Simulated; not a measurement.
# The perfect armchair graphene nanoribbon (N = 15, H edges), part 3 of 3

What gap, if any, does the armchair graphene nanoribbon (N = 15, H edges) have, and how does it change under strain?

DFT PBE, plane waves, PAW; relaxation of a wire's period (the session's first sound run).

So far, band gap (eV): step 3 (the perfect wire) 0.489; step 4 (relaxing the atoms, period over the relaxed period 0.96, k-mesh …) 0.0171.

### 5. At a strained period, period over the relaxed period 0.98, k-mesh 1×1×15

Level of this step: DFT PBE, plane waves, PAW; relaxation at a fixed period.

The period is set to 0.98 times the relaxed one and the atoms relax within it: strain changes bond lengths and angles, which shifts the bands against each other. Against the first PBE run of this kind, the mesh along the wire has 15 points against 19.

The cell differs from the one that the last finished run ended in (c 4.115 → 4.201 Å).

The input, input.yaml:

```yaml
crystal:
  lattice:
    - [26.07, 0.0, 0.0]
    - [0.0, 7.0, 0.0]
    - [0.0, 0.0, 4.2005375422]
  atoms:
    - { symbol: C, position: [0.170135642, 0.5, 0.006751533] }
    - { symbol: C, position: [0.263515998, 0.5, 0.999916799] }
    - { symbol: C, position: [0.358209949, 0.5, 0.999620146] }
    - { symbol: C, position: [0.452779777, 0.5, 0.000252998] }
    - { symbol: C, position: [0.547220223, 0.5, 0.000252998] }
    - { symbol: C, position: [0.641790051, 0.5, 0.999620146] }
    - { symbol: C, position: [0.736484002, 0.5, 0.999916799] }
    - { symbol: C, position: [0.829864358, 0.5, 0.006751533] }
    - { symbol: C, position: [0.170135642, 0.5, 0.3265818] }
    - { symbol: C, position: [0.263515998, 0.5, 0.333416535] }
    - { symbol: C, position: [0.358209949, 0.5, 0.333713187] }
    - { symbol: C, position: [0.452779777, 0.5, 0.333080335] }
    - { symbol: C, position: [0.547220223, 0.5, 0.333080335] }
    - { symbol: C, position: [0.641790051, 0.5, 0.333713187] }
    - { symbol: C, position: [0.736484002, 0.5, 0.333416535] }
    - { symbol: C, position: [0.829864358, 0.5, 0.3265818] }
    - { symbol: H, position: [0.133390671, 0.5, 0.446646174] }
    - { symbol: H, position: [0.866609329, 0.5, 0.446646174] }
    - { symbol: C, position: [0.216322889, 0.5, 0.498790957] }
    - { symbol: C, position: [0.311015735, 0.5, 0.500603274] }
    - { symbol: C, position: [0.405412522, 0.5, 0.500146895] }
    - { symbol: C, position: [0.5, 0.5, 0.499749841] }
    - { symbol: C, position: [0.594587478, 0.5, 0.500146895] }
    - { symbol: C, position: [0.688984265, 0.5, 0.500603274] }
    - { symbol: C, position: [0.783677111, 0.5, 0.498790957] }
    - { symbol: C, position: [0.216322889, 0.5, 0.834542376] }
    - { symbol: C, position: [0.311015735, 0.5, 0.832730059] }
    - { symbol: C, position: [0.405412522, 0.5, 0.833186438] }
    - { symbol: C, position: [0.5, 0.5, 0.833583493] }
    - { symbol: C, position: [0.594587478, 0.5, 0.833186438] }
    - { symbol: C, position: [0.688984265, 0.5, 0.832730059] }
    - { symbol: C, position: [0.783677111, 0.5, 0.834542376] }
    - { symbol: H, position: [0.133390671, 0.5, 0.886687159] }
    - { symbol: H, position: [0.866609329, 0.5, 0.886687159] }
kpoints:
  mp_grid: { grid: [1, 1, 15] }
  band_path: { path: ["Γ", Z], npoints: 90 }
scf:
  occupations: { method: fermi_dirac, width: 0.05 }
hamiltonian:
  xc: pbe
relax:
  max_steps: 40
  f_tol: 0.02
output:
  stress: true
```

Started as:

```bash
dft run input.yaml --threads 4 --pin off --max-ram 16384MiB --backend cpu --events-out ev --progress --plain --runs-dir out
```

Numbers of over 12 decimals in the logs are rounded to 6 here.

What it wrote:

```text
[...]
Crystal: 34 atoms, lattice volume = 766.556 Å³
Basis set: ecut = 420 eV, 14927 PW (Γ), exchange–correlation on 360×96×60 points (8 copies of the dense FFT grid, shifted against one another)
Bands: 96, of which v1, the nominal top of the filled ones, is band 62 counted from 1 (61 counted from 0)
Symmetry: 8 space group operations
[...]
- { symbol: H, position: [0.132210, 0.5, 0.452781] }
    - { symbol: H, position: [0.867790, 0.5, 0.452781] }
[...]
- { symbol: C, position: [0.500000, 0.5, 0.834209] }
    - { symbol: C, position: [0.594936, 0.5, 0.833925] }
    - { symbol: C, position: [0.689692, 0.5, 0.833453] }
    - { symbol: C, position: [0.784697, 0.5, 0.835284] }
    - { symbol: H, position: [0.132210, 0.5, 0.880553] }
    - { symbol: H, position: [0.867790, 0.5, 0.880553] }
[key lines of the parts left out:]
SCF converged after 5 iterations
Free energy (F): -7591.122150 eV
Fermi energy:    -0.009735 eV
P = ⅓ Tr σ = 2.3463 GPa (23.463 kbar)
```

The job ended after 1.9 min (4 threads of Arm Neoverse V2, shared host; peak memory 3.8 GiB).

Step by step:

```csv
step,energy less that of the first step (eV),largest force component (eV/Å)
1,0.0000,0.7573
2,-0.0379,0.2008
3,-0.0431,0.0339
4,-0.0432,0.0048
```

Forces are held to the 8 operations that the run works with; a distortion that breaks them can't arise in this run.

The atoms that moved most (Å):

```csv
atom,dx,dy,dz,length
H18,0.031,0.000,0.026,0.040
H17,-0.031,0.000,0.026,0.040
H34,0.031,0.000,-0.026,0.040
H33,-0.031,0.000,-0.026,0.040
C9,-0.037,0.000,0.008,0.038
C16,0.037,0.000,0.008,0.038
C1,-0.037,0.000,-0.008,0.038
C8,0.037,0.000,-0.008,0.038
```

Final coordinates:

```xyz
34
Lattice="26.0700 0.0000 0.0000 0.0000 7.0000 0.0000 0.0000 0.0000 4.2005" Properties=species:S:1:pos:R:3
C     4.3984    3.5000    0.0202
C     6.8470    3.5000    4.1971
C     9.3251    3.5000    4.1964
C    11.7993    3.5000   -0.0020
C    14.2707    3.5000   -0.0020
C    16.7449    3.5000    4.1964
C    19.2230    3.5000    4.1971
C    21.6716    3.5000    0.0202
C     4.3984    3.5000    1.3799
C     6.8470    3.5000    1.4036
C     9.3251    3.5000    1.4043
C    11.7993    3.5000    1.4021
C    14.2707    3.5000    1.4021
C    16.7449    3.5000    1.4043
C    19.2230    3.5000    1.4036
C    21.6716    3.5000    1.3799
H     3.4467    3.5000    1.9019
H    22.6233    3.5000    1.9019
C     5.6130    3.5000    2.0921
C     8.0897    3.5000    2.0998
C    10.5600    3.5000    2.0978
C    13.0350    3.5000    2.0966
C    15.5100    3.5000    2.0978
C    17.9803    3.5000    2.0998
C    20.4570    3.5000    2.0921
C     5.6130    3.5000    3.5086
C     8.0897    3.5000    3.5010
C    10.5600    3.5000    3.5029
C    13.0350    3.5000    3.5041
C    15.5100    3.5000    3.5029
C    17.9803    3.5000    3.5010
C    20.4570    3.5000    3.5086
H     3.4467    3.5000    3.6988
H    22.6233    3.5000    3.6988
```

The gap is 0.273 eV, against 0.489 eV under PBE at the relaxed period.

### 6. Strain along the wire, period over the relaxed period 1.02, k-mesh 1×1×14

The period is set to 1.02 times the relaxed one and the atoms relax within it: strain changes bond lengths and angles, which shifts the bands against each other. Against the first PBE run of this kind, the mesh along the wire has 14 points against 19.

The cell differs from the one that the last finished run ended in (c 4.201 → 4.372 Å).

Changes to input.yaml since step 5:

```diff
@@ -4,3 +4,3 @@
     - [0.0, 7.0, 0.0]
-    - [0.0, 0.0, 4.2005375422]
+    - [0.0, 0.0, 4.3719880541]
   atoms:
@@ -41,3 +41,3 @@
 kpoints:
-  mp_grid: { grid: [1, 1, 15] }
+  mp_grid: { grid: [1, 1, 14] }
   band_path: { path: ["Γ", Z], npoints: 90 }
```

What it wrote:

```text
[...]
Crystal: 34 atoms, lattice volume = 797.844 Å³
Basis set: ecut = 420 eV, 15623 PW (Γ), exchange–correlation on 360×96×60 points (8 copies of the dense FFT grid, shifted against one another)
Bands: 96, of which v1, the nominal top of the filled ones, is band 62 counted from 1 (61 counted from 0)
Symmetry: 8 space group operations
[...]
- { symbol: H, position: [0.865576, 0.500000, 0.440465] }
[...]
- { symbol: C, position: [0.5, 0.500000, 0.833259] }
    - { symbol: C, position: [0.594289, 0.500000, 0.832698] }
    - { symbol: C, position: [0.688366, 0.500000, 0.832239] }
    - { symbol: C, position: [0.782804, 0.500000, 0.834152] }
    - { symbol: H, position: [0.134424, 0.500000, 0.892868] }
    - { symbol: H, position: [0.865576, 0.500000, 0.892868] }
[key lines of the parts left out:]
SCF converged after 5 iterations
Free energy (F): -7591.143908 eV
Fermi energy:    -0.279460 eV
P = ⅓ Tr σ = -2.0436 GPa (-20.436 kbar)
```

Run time: 2.1 min. Hardware: 4 threads; peak memory 3.9 GiB.

The steps of the relaxation:

```csv
step,energy less that of the first step (eV),largest force component (eV/Å)
1,0.0000,0.5930
2,-0.0288,0.1847
3,-0.0318,0.0313
4,-0.0318,0.0075
```

The run keeps the 8 symmetry operations that it works with, so distortions that break them were not tested.

The atoms that moved most (Å):

```csv
atom,dx,dy,dz,length
H33,0.027,0.000,0.027,0.038
H34,-0.027,0.000,0.027,0.038
H17,0.027,0.000,-0.027,0.038
H18,-0.027,0.000,-0.027,0.038
C8,-0.033,0.000,0.008,0.034
C1,0.033,0.000,0.008,0.034
C16,-0.033,0.000,-0.008,0.034
C9,0.033,0.000,-0.008,0.034
```

The relaxed structure:

```xyz
34
Lattice="26.0700 0.0000 0.0000 0.0000 7.0000 0.0000 0.0000 0.0000 4.3720" Properties=species:S:1:pos:R:3
C     4.4684    3.5000    0.0379
C     6.8895    3.5000    4.3737
C     9.3501    3.5000    4.3716
C    11.8081    3.5000    0.0032
C    14.2619    3.5000    0.0032
C    16.7199    3.5000    4.3716
C    19.1805    3.5000    4.3737
C    21.6016    3.5000    0.0379
C     4.4684    3.5000    1.4194
C     6.8895    3.5000    1.4557
C     9.3501    3.5000    1.4577
C    11.8081    3.5000    1.4542
C    14.2619    3.5000    1.4542
C    16.7199    3.5000    1.4577
C    19.1805    3.5000    1.4557
C    21.6016    3.5000    1.4194
H     3.5044    3.5000    1.9257
H    22.5656    3.5000    1.9257
C     5.6623    3.5000    2.1824
C     8.1243    3.5000    2.1908
C    10.5769    3.5000    2.1888
C    13.0350    3.5000    2.1863
C    15.4931    3.5000    2.1888
C    17.9457    3.5000    2.1908
C    20.4077    3.5000    2.1824
C     5.6623    3.5000    3.6469
C     8.1243    3.5000    3.6385
C    10.5769    3.5000    3.6405
C    13.0350    3.5000    3.6430
C    15.4931    3.5000    3.6405
C    17.9457    3.5000    3.6385
C    20.4077    3.5000    3.6469
H     3.5044    3.5000    3.9036
H    22.5656    3.5000    3.9036
```

The electronic bands at the labelled points (eV, zero at the Fermi level; v1 is the highest filled band, c1 the lowest empty one):

```csv
point,v4,v3,v2,v1,c1,c2,c3,c4
Γ,-1.55,-1.10,-0.55,-0.35,0.35,0.60,0.99,1.39
Z,-3.09,-2.61,-2.46,-2.24,1.78,2.07,2.22,2.93
```

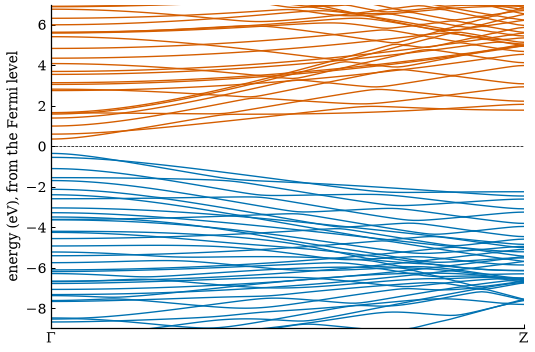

Electronic bands along the path; lines of filled and empty bands in two colours.

The gap is 0.708 eV, against 0.489 eV under PBE at the relaxed period.

### 7. Strain along the wire, period over the relaxed period 1.04, k-mesh 1×1×14

The period is set to 1.04 times the relaxed one and the atoms relax within it: strain changes bond lengths and angles, which shifts the bands against each other. Against the first PBE run of this kind, the mesh along the wire has 14 points against 19.

The cell differs from the one that the last finished run ended in (c 4.372 → 4.458 Å).

Changes to input.yaml since step 6:

```diff
@@ -4,3 +4,3 @@
     - [0.0, 7.0, 0.0]
-    - [0.0, 0.0, 4.3719880541]
+    - [0.0, 0.0, 4.4577133101]
   atoms:
```

What it wrote:

```text
[...]
Crystal: 34 atoms, lattice volume = 813.488 Å³
Basis set: ecut = 420 eV, 15895 PW (Γ), exchange–correlation on 360×96×60 points (8 copies of the dense FFT grid, shifted against one another)
Bands: 96, of which v1, the nominal top of the filled ones, is band 62 counted from 1 (61 counted from 0)
Symmetry: 8 space group operations
[...]
- { symbol: H, position: [0.864727, 0.500000, 0.434011] }
[...]
- { symbol: C, position: [0.5, 0.500000, 0.833104] }
    - { symbol: C, position: [0.594029, 0.500000, 0.832440] }
    - { symbol: C, position: [0.687851, 0.500000, 0.831982] }
    - { symbol: C, position: [0.782081, 0.500000, 0.833957] }
    - { symbol: H, position: [0.135273, 0.500000, 0.899322] }
    - { symbol: H, position: [0.864727, 0.500000, 0.899322] }
[key lines of the parts left out:]
SCF converged after 6 iterations
Free energy (F): -7590.250294 eV
Fermi energy:    -0.384190 eV
P = ⅓ Tr σ = -3.9239 GPa (-39.239 kbar)
```

Elapsed: 2.1 min, on 4 threads; peak memory 4 GiB.

The steps of the relaxation:

```csv
step,energy less that of the first step (eV),largest force component (eV/Å)
1,0.0000,1.0350
2,-0.1033,0.3467
3,-0.1130,0.0580
4,-0.1131,0.0179
```

The run keeps the 8 symmetry operations that it works with, so distortions that break them were not tested.

The atoms that moved most (Å):

```csv
atom,dx,dy,dz,length
H33,0.049,0.000,0.056,0.075
H34,-0.049,0.000,0.056,0.075
H17,0.049,0.000,-0.056,0.075
H18,-0.049,0.000,-0.056,0.075
C1,0.062,0.000,0.017,0.064
C8,-0.062,0.000,0.017,0.064
C9,0.062,0.000,-0.017,0.064
C16,-0.062,0.000,-0.017,0.064
```

The relaxed structure:

```xyz
34
Lattice="26.0700 0.0000 0.0000 0.0000 7.0000 0.0000 0.0000 0.0000 4.4577" Properties=species:S:1:pos:R:3
C     4.4974    3.5000    0.0470
C     6.9062    3.5000    4.4603
C     9.3599    3.5000    4.4579
C    11.8114    3.5000    0.0042
C    14.2586    3.5000    0.0042
C    16.7101    3.5000    4.4579
C    19.1638    3.5000    4.4603
C    21.5726    3.5000    0.0470
C     4.4974    3.5000    1.4389
C     6.9062    3.5000    1.4833
C     9.3599    3.5000    1.4857
C    11.8114    3.5000    1.4817
C    14.2586    3.5000    1.4817
C    16.7101    3.5000    1.4857
C    19.1638    3.5000    1.4833
C    21.5726    3.5000    1.4389
H     3.5266    3.5000    1.9347
H    22.5434    3.5000    1.9347
C     5.6812    3.5000    2.2261
C     8.1377    3.5000    2.2349
C    10.5837    3.5000    2.2328
C    13.0350    3.5000    2.2299
C    15.4863    3.5000    2.2328
C    17.9323    3.5000    2.2349
C    20.3888    3.5000    2.2261
C     5.6812    3.5000    3.7175
C     8.1377    3.5000    3.7087
C    10.5837    3.5000    3.7108
C    13.0350    3.5000    3.7137
C    15.4863    3.5000    3.7108
C    17.9323    3.5000    3.7087
C    20.3888    3.5000    3.7175
H     3.5266    3.5000    4.0089
H    22.5434    3.5000    4.0089
```

The electronic bands at the labelled points (eV, zero at the Fermi level; v1 is the highest filled band, c1 the lowest empty one):

```csv
point,v4,v3,v2,v1,c1,c2,c3,c4
Γ,-1.42,-1.23,-0.48,-0.44,0.44,0.48,1.04,1.40
Z,-2.98,-2.51,-2.34,-2.13,1.76,2.04,2.23,2.90
```

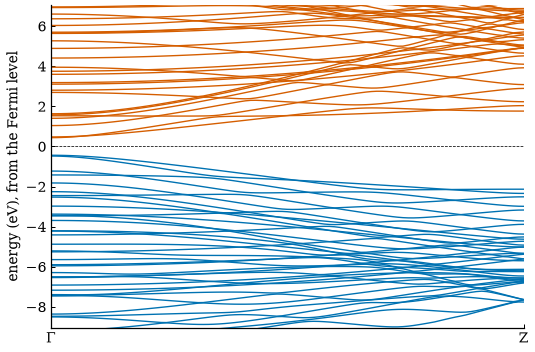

Electronic bands along the path; lines of filled and empty bands in two colours.

The gap is 0.877 eV, against 0.489 eV under PBE at the relaxed period.

### 8. At a strained period, period over the relaxed period 1.06, k-mesh 1×1×14

The period is set to 1.06 times the relaxed one and the atoms relax within it: strain changes bond lengths and angles, which shifts the bands against each other. Against the first PBE run of this kind, the mesh along the wire has 14 points against 19.

The cell differs from the one that the last finished run ended in (c 4.458 → 4.543 Å).

Changes to input.yaml since step 7:

```diff
@@ -4,3 +4,3 @@
     - [0.0, 7.0, 0.0]
-    - [0.0, 0.0, 4.4577133101]
+    - [0.0, 0.0, 4.5434385661]
   atoms:
```

What it wrote:

```text
[...]
Crystal: 34 atoms, lattice volume = 829.132 Å³
Basis set: ecut = 420 eV, 16199 PW (Γ), exchange–correlation on 360×96×64 points (8 copies of the dense FFT grid, shifted against one another)
Bands: 96, of which v1, the nominal top of the filled ones, is band 62 counted from 1 (61 counted from 0)
Symmetry: 8 space group operations
[...]
- { symbol: H, position: [0.135954, 0.5, 0.427401] }
    - { symbol: H, position: [0.864046, 0.5, 0.427401] }
[...]
- { symbol: C, position: [0.500000, 0.5, 0.833218] }
    - { symbol: C, position: [0.593814, 0.5, 0.832416] }
    - { symbol: C, position: [0.687432, 0.5, 0.832005] }
    - { symbol: C, position: [0.781502, 0.5, 0.833944] }
    - { symbol: H, position: [0.135954, 0.5, 0.905932] }
    - { symbol: H, position: [0.864046, 0.5, 0.905932] }
[key lines of the parts left out:]
SCF converged after 5 iterations
Free energy (F): -7588.835552 eV
Fermi energy:    -0.471095 eV
P = ⅓ Tr σ = -5.5984 GPa (-55.984 kbar)
```

Wall time 2.3 min (4 threads); peak memory 4.1 GiB; 8.9 min of CPU time.

The gap is 0.684 eV, against 0.489 eV under PBE at the relaxed period.

### 9. Comparing the runs

Times are for 4 threads of Arm Neoverse V2, shared host. The runs compared:

```csv
no.,period over the relaxed period,k-mesh,free energy less the lowest (eV),pressure (GPa),band gap (eV),time,memory (GiB)
1,0.96,1×1×15,1.058,4.832,0.01706,2 min,3.7
2,0.98,1×1×15,0.02176,2.346,0.2728,1.9 min,3.8
3,1.02,1×1×14,0,-2.044,0.7079,2.1 min,3.9
4,1.04,1×1×14,0.8936,-3.924,0.8772,2.1 min,4.0
5,1.06,1×1×14,2.308,-5.598,0.6836,2.3 min,4.1
```

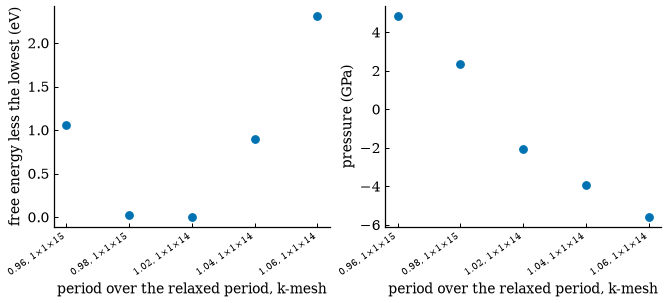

The series as plots.

### 10. What came out

```yaml
cell_length_pbe: 4.286 Å
gap_pbe: 0.489 eV
gap_period_scaled_by_0p96: 0.0171 eV
gap_period_scaled_by_0p98: 0.273 eV
gap_period_scaled_by_1p02: 0.708 eV
gap_period_scaled_by_1p04: 0.877 eV
gap_period_scaled_by_1p06: 0.684 eV
```

In words: Under PBE the cell's length is 4.29 Å, and a gap of 0.49 eV makes it a semiconductor. Strain matters: under PBE the gap goes from 0.49 eV to 0.0171 eV at 0.96 times the period, 0.273 eV at 0.98 times the period, 0.708 eV at 1.02 times the period, 0.877 eV at 1.04 times the period and 0.684 eV at 1.06 times the period. Where the gap is under about 0.35 eV, the smearing of 0.05 eV partly fills the band edges in the SCF.

[Logs are printed without paths, hosts, clocks, repeated set-up lines and the standing remarks that a program may print on its own settings, such as how far it seeks lower states.]

[Hosts, paths, dates, database ids (printed as entryN), source tags and the programs' standing remarks are cut or masked in the printed files.]
